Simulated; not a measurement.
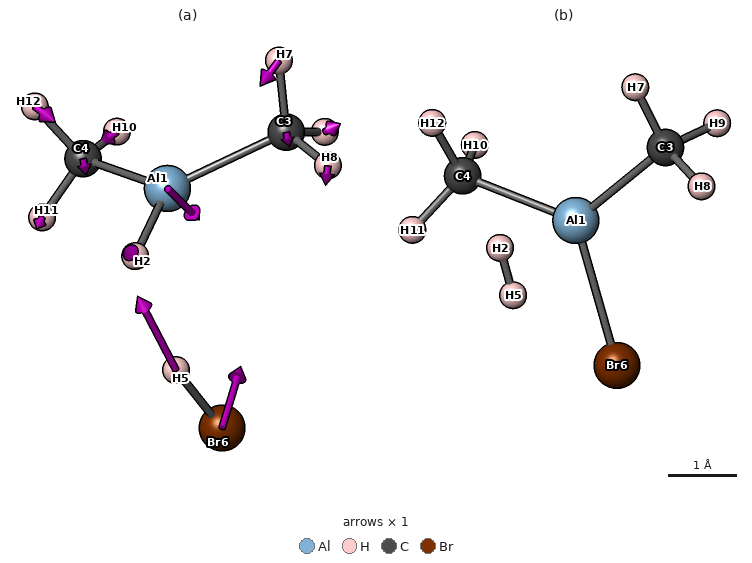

The structure of C2H8AlBr before (left) and after (right) a relaxation, at one scale. The purple arrows give the displacements, at their true length.

Style: ball-and-stick. Shown at a tilt.

The run was meant to prepare an end point of a later path (reaction) calculation, from a guessed geometry; whether the relaxed structure still is that end point isn't judged here.

The calculation used an electronic-structure code, RKS revPBE-D4/def2-SVP. (no spin polarisation; force threshold 0.03 eV/Å; at most 50 steps)

Question: Summarise the run.

Answer: H5 moves most after the best rigid fit: 1.45 Å. By element the largest moves are H 1.45 Å, Br 1.21 Å, Al 1.01 Å, C 0.27 Å. Some distances before and after: H5–Br6 1.488 → 3.074 Å, Al1–Br6 3.706 → 2.310 Å, H2–H5 1.918 → 0.771 Å, Al1–H2 1.552 → 2.454 Å. New bonds form: Al1–Br6 (3.71 → 2.31 Å), H2–H5 (1.92 → 0.77 Å). Bonds break: Al1–H2 (1.55 → 2.45 Å), H5–Br6 (1.49 → 3.07 Å). Among the angles between lasting bonds that change: Al1–C4–H10 113.1° → 110.0°, H11–C4–H12 106.3° → 108.4°. Among other motions, groups turn about Al1–C4 by about 55°, Al1–C3 by about 45°. Over 14 accepted moves (15 points after the start) the energy falls by 146.8 kJ/mol. Largest force component: 0.87 eV/Å at the start, 0.024 eV/Å at the end. The line search rejected the trial step at point 11 of the run, counted from 0. Cost: 33 s on 2 threads of Arm Neoverse V2 (shared host), peak memory 0.16 GiB.
